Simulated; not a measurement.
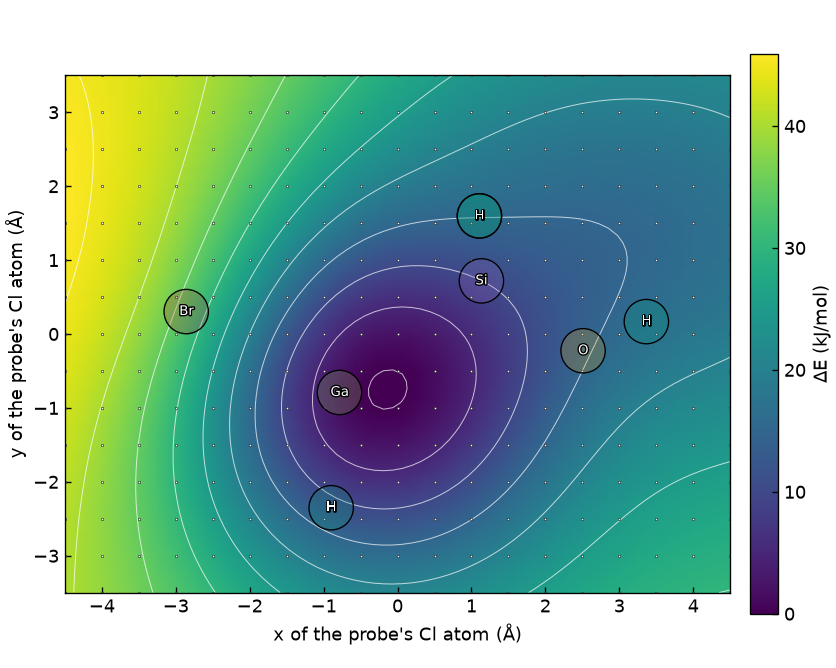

Energy landscape of BrGaH₄OSi (SMILES O[SiH2][GaH][Br]) with the probe Cl-. The probe is moved over a plane parallel to the molecule's main plane, 4.30 Å above it. First axis: x of the probe's Cl atom. Second axis: y of the probe's Cl atom. Nothing is relaxed (molecule and probe rigid). Grid: 19 × 15 points. All energies are given in kJ/mol relative to the lowest grid point. These are results of RHF/def2-SVPD, not measurements.

Drawn: a smooth colour map with a few white contour lines, dots at the grid points, labelled circles for the molecule's atoms, projected on the plane. Between grid points the surface is interpolated. 

### What does the map say about the system?

The lowest grid point is at x of the probe's Cl atom = 0.0 Å, y of the probe's Cl atom = −0.5 Å [nearest 1 H at 3.91 Å]. It is the only kind of minimum in the scanned range. The highest grid point, x of the probe's Cl atom = −4.5 Å, y of the probe's Cl atom = 2.0 Å, lies 45.9 kJ/mol above the lowest. Fitted over the points near the minimum, the curvatures are about 0.089 and 0.11 eV/Å² along the soft and the stiff direction.

The whole map (285 points run) took 25 min on 1 thread of AMD EPYC 9R45 (Zen 5), with other jobs on the host.
